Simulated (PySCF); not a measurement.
## Excited-state calculation, with input and output: C5H9NOSi

C5H9NOSi, computed with TDDFT PBE0/def2-SVPD, vertical, gas phase, core orbitals frozen in the response (PySCF 2.14.0).

The geometry comes from this level: GFN2-xTB.

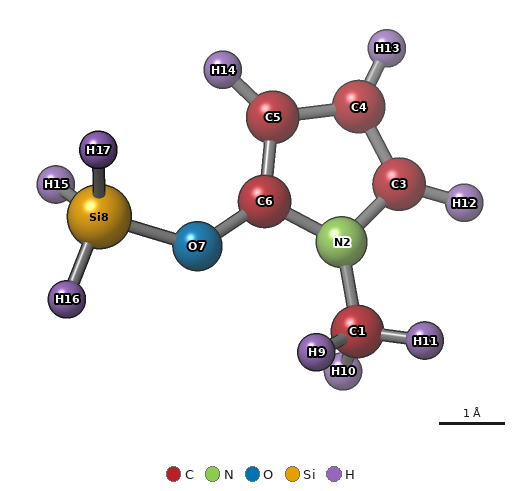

*The structure (ball-and-stick view, seen at an oblique angle; atoms are numbered from 1 in the order of the input).*

Bond lengths as drawn: C–C 1.37 to 1.41 Å, C–H 1.07 to 1.09 Å, C–N 1.36 to 1.44 Å, C–O 1.34 Å, H–Si 1.46 Å and O–Si 1.63 Å.

Input file
```
{"job": {"kind": "uv", "xc": "PBE0", "basis": "def2-SVPD", "nstates": 6, "ntriplets": 2}, "charge": 0, "multiplicity": 1}
C     -1.462896    -1.522213    -0.664128
N     -1.070343    -0.185457    -0.317436
C     -1.876352     0.916145    -0.285552
C     -1.137374     1.987413     0.128090
C      0.175151     1.526995     0.365269
C      0.176348     0.187057     0.084628
O      1.147041    -0.741332     0.137303
Si     2.719019    -0.618434     0.534635
H     -0.611103    -2.045127    -1.098799
H     -1.796006    -2.074740     0.219673
H     -2.276222    -1.489613    -1.388227
H     -2.908566     0.847732    -0.565465
H     -1.486666     2.993133     0.250857
H      1.017795     2.098353     0.698776
H      2.877780    -0.133047     1.905966
H      3.084694    -2.016766     0.365500
H      3.420701     0.281932    -0.380999
```

The first line tells a small driver script what to run in PySCF; the rest is the geometry in Å.

Run on 1 CPU thread, shared host.

Command:
```bash
OMP_NUM_THREADS=1 python <driver script> task.json out
```

Log
```
coarse grid: 14784 points
cycle   1  E = -614.4363733222  dE =  1.418e+00  |g| = 6.547e-01  |ddm| = 8.042e+00
cycle   2  E = -614.3450598976  dE =  9.131e-02  |g| = 9.378e-01  |ddm| = 2.512e+00
cycle   3  E = -614.5259954706  dE = -1.809e-01  |g| = 1.093e-01  |ddm| = 1.398e+00
cycle   4  E = -614.5282281200  dE = -2.233e-03  |g| = 4.867e-02  |ddm| = 2.343e-01
cycle   5  E = -614.5287535965  dE = -5.255e-04  |g| = 1.334e-02  |ddm| = 9.872e-02
cycle   6  E = -614.5287923235  dE = -3.873e-05  |g| = 3.496e-03  |ddm| = 3.010e-02
cycle   7  E = -614.5287949969  dE = -2.673e-06  |g| = 1.007e-03  |ddm| = 9.596e-03
final grid: 138520 points
cycle   8  E = -614.6134914245  dE = -3.143e-05  |g| = 9.844e-03  |ddm| = 1.927e-01
cycle   9  E = -614.6134659094  dE =  2.552e-05  |g| = 1.497e-02  |ddm| = 4.270e-02
cycle  10  E = -614.6135124011  dE = -4.649e-05  |g| = 1.526e-03  |ddm| = 2.394e-02
cycle  11  E = -614.6135129608  dE = -5.598e-07  |g| = 2.557e-04  |ddm| = 2.664e-03
cycle  12  E = -614.6135129724  dE = -1.154e-08  |g| = 1.379e-04  |ddm| = 8.244e-04
cycle  13  E = -614.6135129766  dE = -4.205e-09  |g| = 2.980e-05  |ddm| = 2.398e-04
cycle  14  E = -614.6135129768  dE = -1.860e-10  |g| = 1.288e-05  |ddm| = 8.069e-05
```

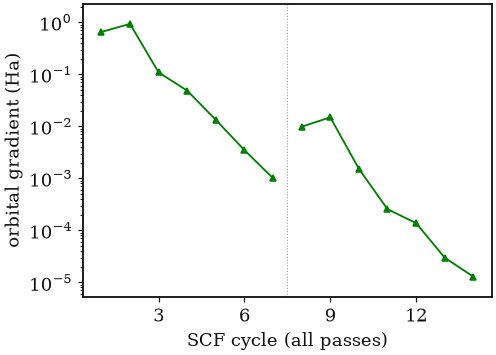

*Convergence of the self-consistent field: orbital gradient against the SCF cycle. The dotted line marks the change from a coarse to the final integration grid.*

The first 7 cycles use a coarse grid, the final grid takes over at cycle 8, and the field converges after 14 cycles in all.

```
converged SCF energy = -614.6135129768

Static polarisability (au): isotropic 93.810, principal 67.982 100.641 112.806

Singlet excitations
state   eV       nm        f      main configurations
  1   4.6692    265.5   0.00009   H->L 0.98
  2   5.4596    227.1   0.00098   H->L+1 0.89
  3   5.7308    216.3   0.01039   H->L+2 0.69, H->L+3 0.15
  4   5.8760    211.0   0.02866   H->L+4 0.71, H->L+3 0.23
  5   5.9612    208.0   0.05164   H-1->L 0.74, H->L+3 0.12, H->L+2 0.09
  6   5.9802    207.3   0.16329   H->L+3 0.44, H-1->L 0.23, H->L+4 0.16

Triplet excitations (Tamm-Dancoff, eV): 4.2762 4.5895
```

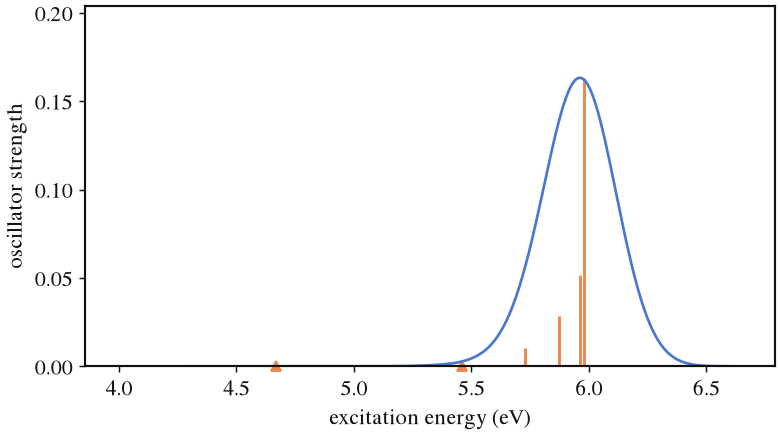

*Computed excitations as sticks (degenerate states added up, dark ones marked on the axis), with a Gaussian envelope of 0.35 eV full width at half maximum, scaled to the tallest.*

Of the 6 states the lowest lies at 4.67 eV (f = 0.000); the strongest line is at 5.98 eV, or 207 nm (f = 0.163).

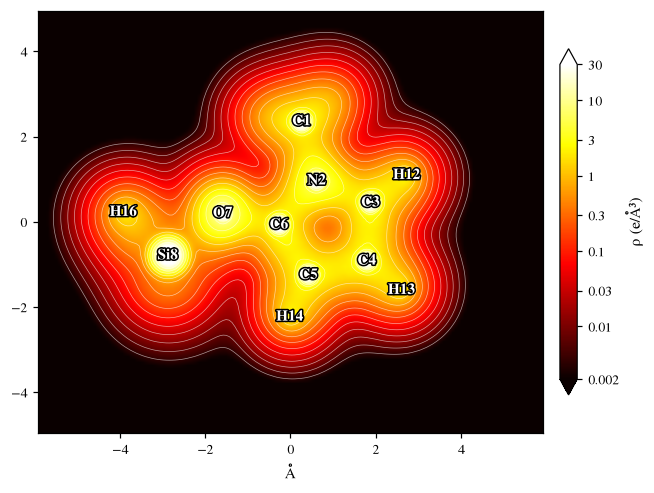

*Electron density on the plane of atoms C1, N2 and C6.*

The section cuts through C, N, O, Si and H sites. Si–O (1.63 Å): ρ at the midpoint is about 1.1 e/Å³.

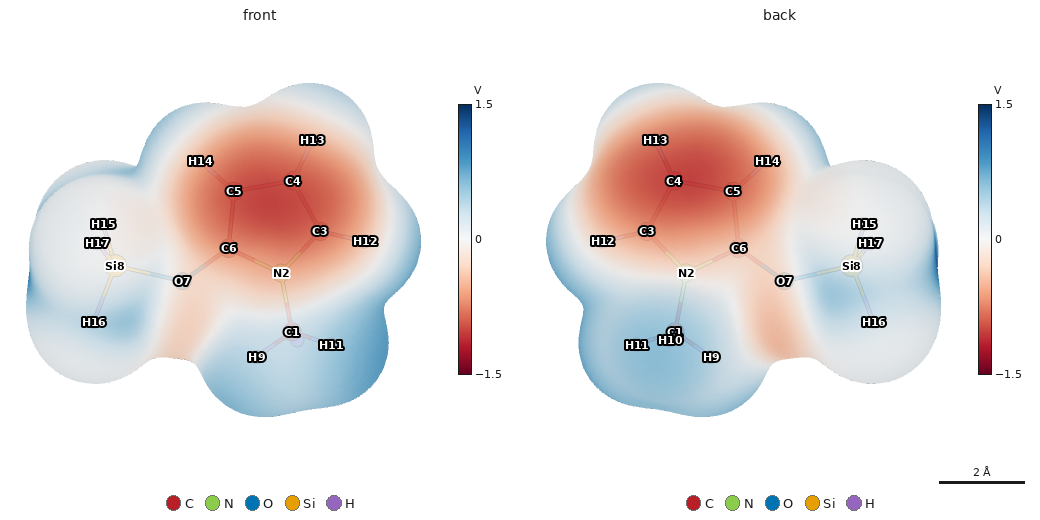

*The electrostatic potential painted on the density surface at 0.001 e/bohr³, seen at a tilt and from behind; red is negative and blue positive.*

Its dipole moment is 1.48 D.

Results in brief

- outcome: converged
- total energy: −614.613513 hartree
- HOMO: −5.60 eV
- LUMO: 0.09 eV
- dipole moment: 1.48 D
- mean polarisability: 93.81 a.u.
- lowest singlet excitation: 4.67 eV
- wall time: 81 s
- peak memory: 0.96 GiB

Hardware used: one thread of Arm Neoverse N1. The machine was shared with other jobs.
